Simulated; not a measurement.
A series of calculations on C4H5N

## 1. Relaxation

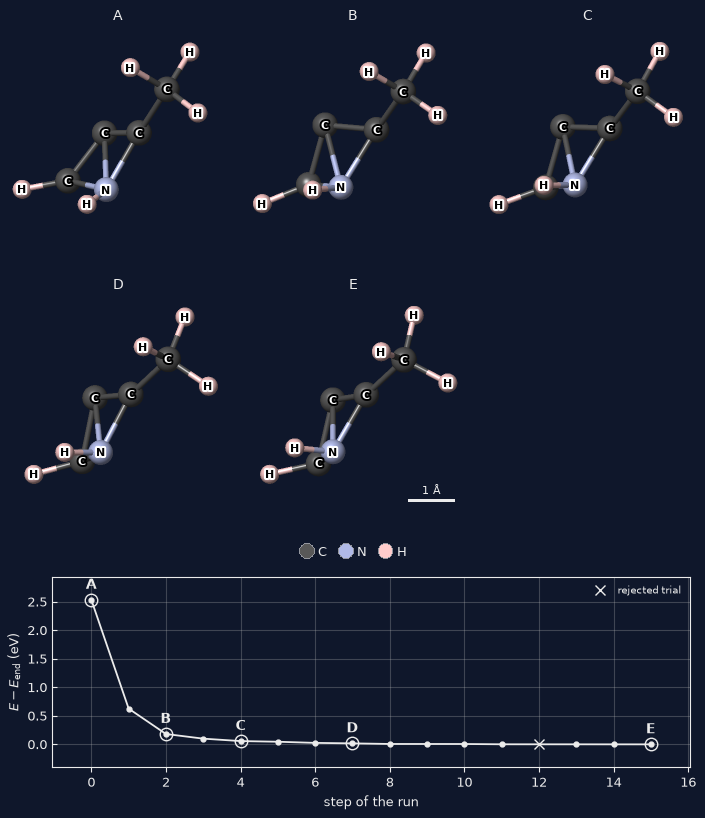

Frames of a relaxation of C₄H₅N, marked on the history of the run. The picture is a ball-and-stick view, seen from a free direction.

The run was meant to prepare an end point of a later path (hydrogen shift) calculation, from a guessed geometry; whether the relaxed structure still is that end point isn't judged here.

Computed with an electronic-structure code, RKS PBE0-D4/cc-pVDZ. (no spin polarisation; force threshold 0.02 eV/Å; at most 50 steps)

What happens along the run?

An H atom moves most after the best rigid fit: 0.83 Å. By element the largest moves are H 0.83 Å, C 0.48 Å, N 0.26 Å. Some distances before and after: C–C 1.199 → 1.343 Å, C–C 1.326 → 1.441 Å, C–N 1.609 → 1.678 Å, C–H 1.162 → 1.103 Å. Among the angles between lasting bonds that change: C–N–H 141.3° → 111.7°, N–C–H 138.3° → 110.8°, C–C–H 138.1° → 116.0°. The energy falls by 2.533 eV in 14 accepted moves (15 points after the start). The largest force component goes from 11 to 0.016 eV/Å. The line search rejected the trial step at point 12 of the run, counted from 0. The forces were under the threshold at step 13 (counted from 0), but the run went on from there. From step 0 to 2: C and H atoms move most (0.38 Å), energy −2.352 eV. From step 2 to 4: a C atom moves most (0.14 Å), energy −0.124 eV. From step 4 to 7: C and H atoms move most (0.24 Å), energy −0.040 eV. From step 7 to 15: an H atom moves most (0.16 Å), energy −0.017 eV.

## 2. Relaxation

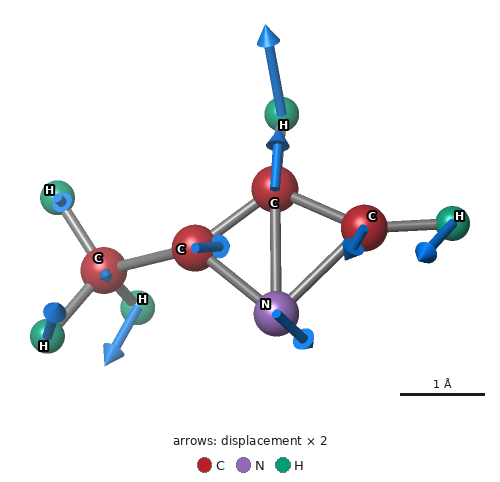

A relaxation of C₄H₅N. The starting structure is drawn; blue arrows show the displacements, magnified 2 times. The two geometries are superimposed by the best rigid fit.

A ball-and-stick model, seen at a tilt.

The run was meant to prepare an end point of a later path (hydrogen shift) calculation, from a guessed geometry; whether the relaxed structure still is that end point isn't judged here.

Computed with RKS PBE0-D4/cc-pVDZ. Set-up: no spin polarisation; force threshold 0.02 eV/Å; at most 50 steps.

What happened in the run?

The energy falls by 604.2 kJ/mol in 14 accepted moves (15 points after the start). The largest force component goes from 16 to 0.0039 eV/Å. The line search rejected the trial step at point 14 of the run, counted from 0. An H atom moves most after the best rigid fit: 0.60 Å. By element the largest moves are H 0.60 Å, N 0.48 Å, C 0.42 Å. Near-neighbour distances that change, for instance: C–N 1.609 → 2.120 Å, C–C 1.326 → 1.533 Å, C–N 1.476 → 1.284 Å, C–C 1.199 → 1.340 Å. Among the angles between lasting bonds that change: C–C–C 119.0° → 84.1°, C–C–N 69.9° → 97.2°, C–C–H 119.5° → 139.1°.

## 3. Path

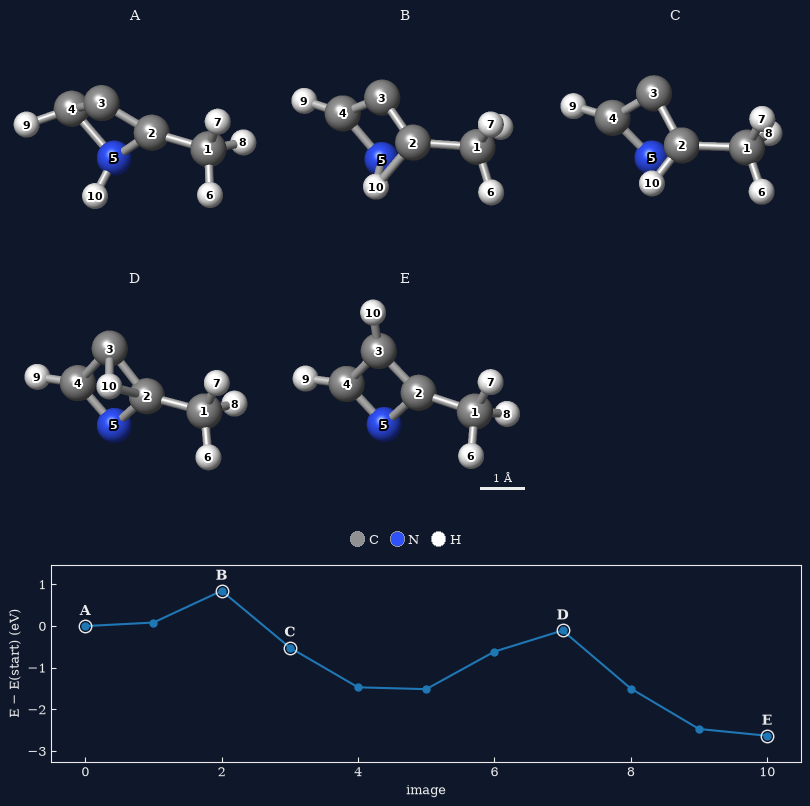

A nudged-elastic-band calculation for C₄H₅N. Images are numbered from 0 (start) to 10 (end). Frames A to E are images 0, 2, 3, 7, 10. The picture is a ball-and-stick view, seen at a tilt.

The calculation used an electronic-structure code, RKS PBE0-D4/cc-pVDZ. Set-up: 9 movable images; climbing image; force threshold 0.05 eV/Å; iteration limit 60; starting path through a guess of the saddle point.

What happens along the path, and what is the barrier?

Answer. The path has more than one stage, and so few images may leave a stage unresolved. Breaking: N5–H10 (1.03 → 1.17 at the top → 3.21 Å). Forming: C3–H10 (2.27 → 2.06 at the top → 1.09 Å). The energy climbs by 0.85 eV to image 2 and then falls by 3.48 eV, so the end point sits at −2.63 eV. The band converged in 45 iterations. The largest component of the band force went from 54 to 0.031 eV/Å. The climbing image converged on the top of the path. Its vibrational analysis gives one imaginary mode (1068i cm⁻¹), as a transition state must have.

Cost: 23 min on 2 threads of Arm Neoverse N1 (shared host), peak memory 0.21 GiB.
